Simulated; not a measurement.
A series of calculations on BNH5F

**1. Relaxation**

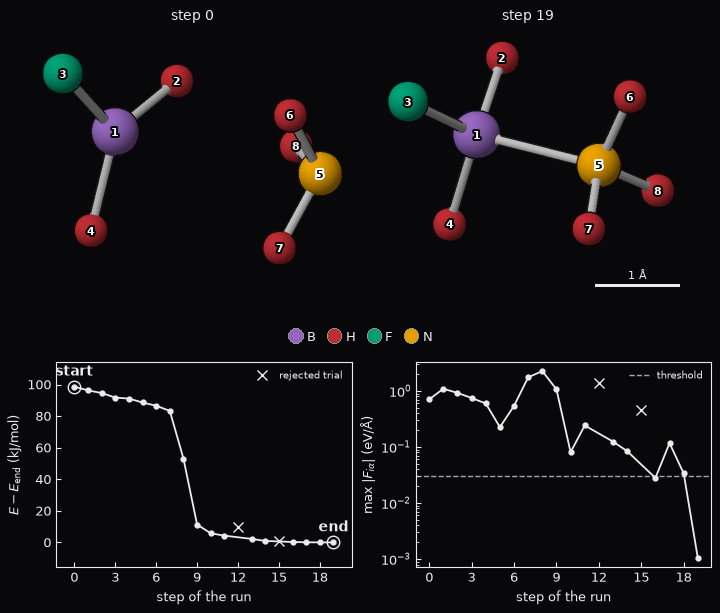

First and last geometry of a relaxation of BNH$_{5}$F, with the history of the run. The picture is a ball-and-stick view, seen at a tilt.

The run was meant to prepare an end point of a later path (reaction) calculation, from a guessed geometry; whether the relaxed structure still is that end point isn't judged here.

Theory: RKS PBE-D4/def2-SVP.

The input:
```yaml
crystal:
  periodic: [false, false, false]
  atoms:
    - { symbol: B, position_ang: [0.042112, -0.231875, 0.02085] }
    - { symbol: H, position_ang: [-0.103807, -0.514819, 1.18134] }
    - { symbol: F, position_ang: [1.280632, -0.273846, -0.482396] }
    - { symbol: H, position_ang: [-0.884336, -0.010892, -0.744642] }
    - { symbol: "N", position_ang: [-0.028043, 2.254261, 1.17725] }
    - { symbol: H, position_ang: [0.981078, 2.186334, 0.99467] }
    - { symbol: H, position_ang: [-0.496982, 2.443088, 0.282867] }
    - { symbol: H, position_ang: [-0.339355, 1.310448, 1.502361] }
basis:
  gaussian: { orbitals: def2-SVP }
hamiltonian:
  xc: pbe
  dispersion: d4
relax:
  f_tol: 0.03
  max_steps: 50
output:
  orbitals: {}
```

Launched with:
```bash
dft run input.yaml --threads 1 --pin off --max-ram 2048MiB --backend cpu --events-out ev --progress --plain --runs-dir out
```

Read the history and describe the run.

It converged. After 17 accepted moves (19 points after the start) the energy has fallen by 98.6 kJ/mol. The largest force component goes from 0.71 to 0.001 eV/Å. The line search rejected the trial steps at points 12, 15 of the run, counted from 0. The forces were under the threshold at step 16 (counted from 0), but the run went on from there. The largest move after the best rigid fit is that of N5, 0.72 Å. Largest moves by element: N 0.72 Å, H 0.62 Å, F 0.45 Å, B 0.36 Å. Among the contacts that change: B1–N5 2.743 → 1.673 Å, B1–F3 1.338 → 1.400 Å, B1–H2 1.203 → 1.238 Å, B1–H4 1.222 → 1.238 Å. New bonds form, among them: B1–N5 (2.74 → 1.67 Å). Bond angles that change, for instance: H2–B1–H4 123.7° → 115.5°, H2–B1–F3 117.9° → 114.7°.

```json
{"step": "0", "E − E(0), kJ/mol": "0.00", "largest force component, eV/Å": "0.7124", "note": ""}
{"step": "1", "E − E(0), kJ/mol": "-2.33", "largest force component, eV/Å": "1.0970", "note": ""}
{"step": "2", "E − E(0), kJ/mol": "-4.01", "largest force component, eV/Å": "0.9270", "note": ""}
{"step": "3", "E − E(0), kJ/mol": "-6.89", "largest force component, eV/Å": "0.7512", "note": ""}
{"step": "4", "E − E(0), kJ/mol": "-7.56", "largest force component, eV/Å": "0.6005", "note": ""}
{"step": "5", "E − E(0), kJ/mol": "-10.02", "largest force component, eV/Å": "0.2267", "note": ""}
{"step": "6", "E − E(0), kJ/mol": "-12.08", "largest force component, eV/Å": "0.5441", "note": ""}
{"step": "7", "E − E(0), kJ/mol": "-15.32", "largest force component, eV/Å": "1.7591", "note": ""}
{"step": "8", "E − E(0), kJ/mol": "-45.51", "largest force component, eV/Å": "2.2713", "note": ""}
{"step": "9", "E − E(0), kJ/mol": "-87.32", "largest force component, eV/Å": "1.0755", "note": ""}
{"step": "10", "E − E(0), kJ/mol": "-92.85", "largest force component, eV/Å": "0.0810", "note": ""}
{"step": "11", "E − E(0), kJ/mol": "-94.34", "largest force component, eV/Å": "0.2431", "note": ""}
{"step": "12", "E − E(0), kJ/mol": "-89.07", "largest force component, eV/Å": "1.3959", "note": "rejected"}
{"step": "13", "E − E(0), kJ/mol": "-96.41", "largest force component, eV/Å": "0.1253", "note": ""}
{"step": "14", "E − E(0), kJ/mol": "-97.70", "largest force component, eV/Å": "0.0845", "note": ""}
{"step": "15", "E − E(0), kJ/mol": "-97.48", "largest force component, eV/Å": "0.4669", "note": "rejected"}
{"step": "16", "E − E(0), kJ/mol": "-98.35", "largest force component, eV/Å": "0.0281", "note": ""}
{"step": "17", "E − E(0), kJ/mol": "-98.55", "largest force component, eV/Å": "0.1175", "note": ""}
{"step": "18", "E − E(0), kJ/mol": "-98.61", "largest force component, eV/Å": "0.0339", "note": ""}
{"step": "19", "E − E(0), kJ/mol": "-98.63", "largest force component, eV/Å": "0.0010", "note": ""}
```

**2. Relaxation**

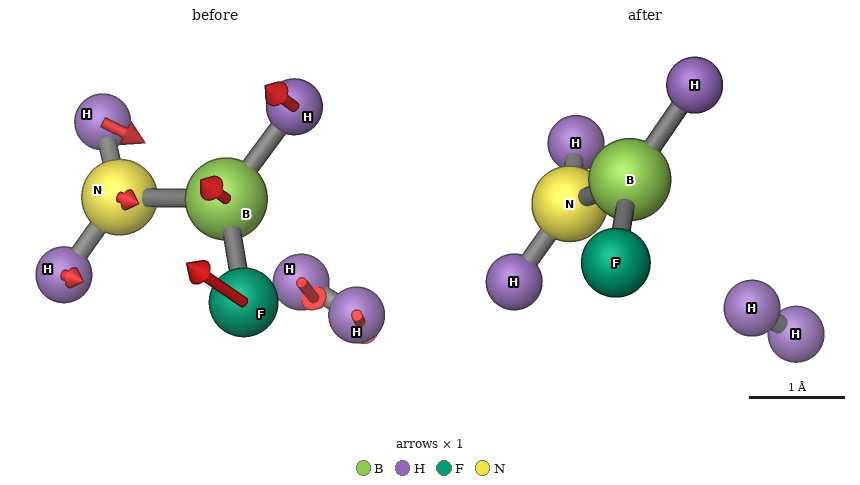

The structure of BNH₅F before (left) and after (right) a relaxation, at one scale. The red arrows give the displacements, at their true length.

The picture is a ball-and-stick view, seen from a free direction.

The run was meant to prepare an end point of a later path (reaction) calculation, from a guessed geometry; whether the relaxed structure still is that end point isn't judged here.

Computed with RKS PBE-D4/def2-SVP. Settings: no spin polarisation; force threshold 0.03 eV/Å; at most 50 steps.

**What changed between the two?**

The atom that moves furthest after the best rigid fit is an H atom (1.35 Å). Largest moves by element: H 1.35 Å, F 1.00 Å, B 0.55 Å, N 0.27 Å. Some distances before and after: B–N 1.473 → 1.403 Å, H–H 0.722 → 0.771 Å, B–F 1.340 → 1.347 Å, B–H 1.213 → 1.218 Å. Over 18 accepted moves (22 points after the start) the energy falls by 0.346 eV. The largest force component goes from 2.3 to 0.02 eV/Å. The line search rejected the trial steps at points 6, 10, 13, 20 of the run, counted from 0. The forces were under the threshold at step 14 (counted from 0), but the run went on from there.

**3. Path**

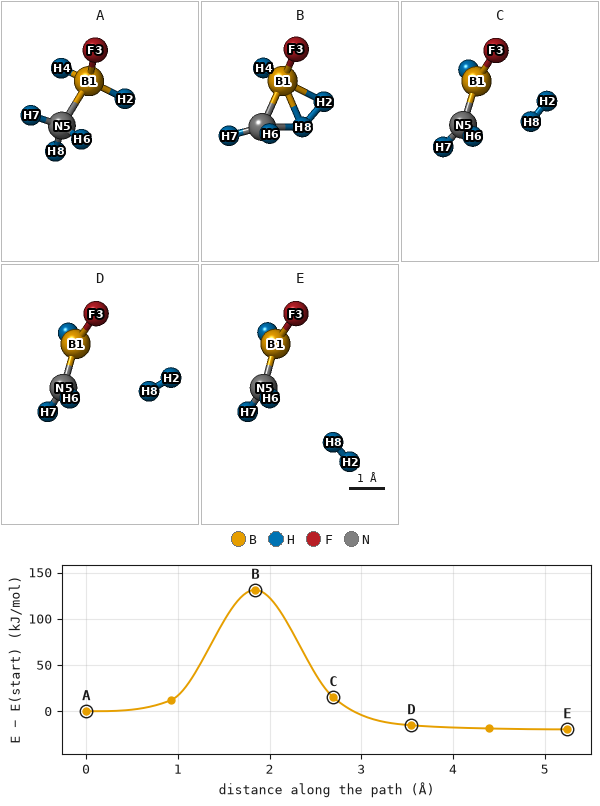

A search for the minimum-energy path of BNH$_{5}$F by the nudged elastic band. Images are numbered from 0 (start) to 6 (end). Frames A to E are images 0, 2, 3, 4, 6. A ball-and-stick model, seen from a free direction.

Theory: RKS PBE-D4/def2-SVP. Run with 5 movable images; climbing image; force threshold 0.05 eV/Å; iteration limit 60; starting path through a guess of the saddle point.

> Read off the barrier and say what moves.

Breaking: B1–H2 (1.24 → 1.43 at the top → 4.08 Å), N5–H8 (1.03 → 1.37 at the top → 2.69 Å). Forming: H2–H8 (2.57 → 1.03 at the top → 0.77 Å). The energy climbs by 131.2 kJ/mol to image 2 and then falls by 150.8 kJ/mol, so the end point sits at −19.6 kJ/mol. The band converged in 12 iterations. The largest component of the band force went from 7.4 to 0.04 eV/Å. The climbing image converged on the top of the path. Its vibrational analysis gives one imaginary mode (1222i cm⁻¹), as a transition state must have.

The run took 85 s on 1 thread of Arm Neoverse V1 (shared host), peak memory 0.11 GiB.
